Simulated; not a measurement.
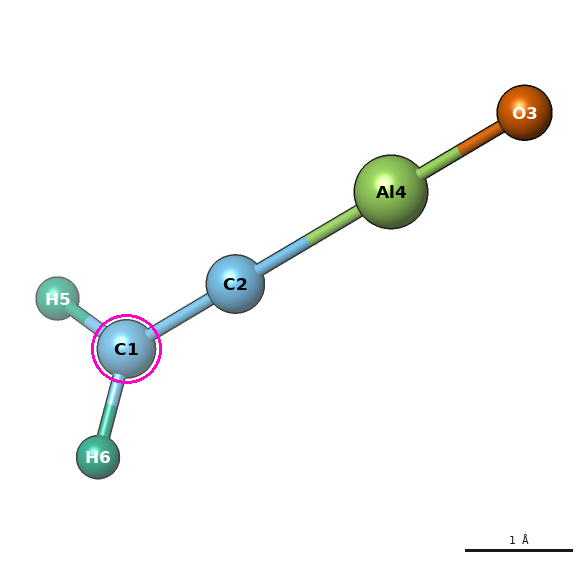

Orthographic view. Depth is shown by fading: the farther an atom, the more it takes the colour of the background. Charge 0, doublet. Computed geometry: PBE0-D4/def2-TZVP optimisation. No frequency run is at hand to confirm it as a minimum.

Q: Name the neighbours of the circled atom.

A: The circled atom is C1; it is bonded to C2, H5, H6.

Q: What is the shortest path along bonds from the circled atom to O3?

A: C1–C2–Al4–O3, 3 bonds; through space the two are 4.76 Å apart.

Q: Which atom is nearest the viewer?

A: O3, 1.4 Å in front of the mean position.

Q: Which atom is farthest from the viewer?

A: H5, 1.3 Å behind the mean position.

The PBE0-D4/def2-TZVP run behind this (6 atoms in its input) took 35 s of wall time on 2 threads of Arm Neoverse N1. The host was shared with other jobs. The program was a development build.
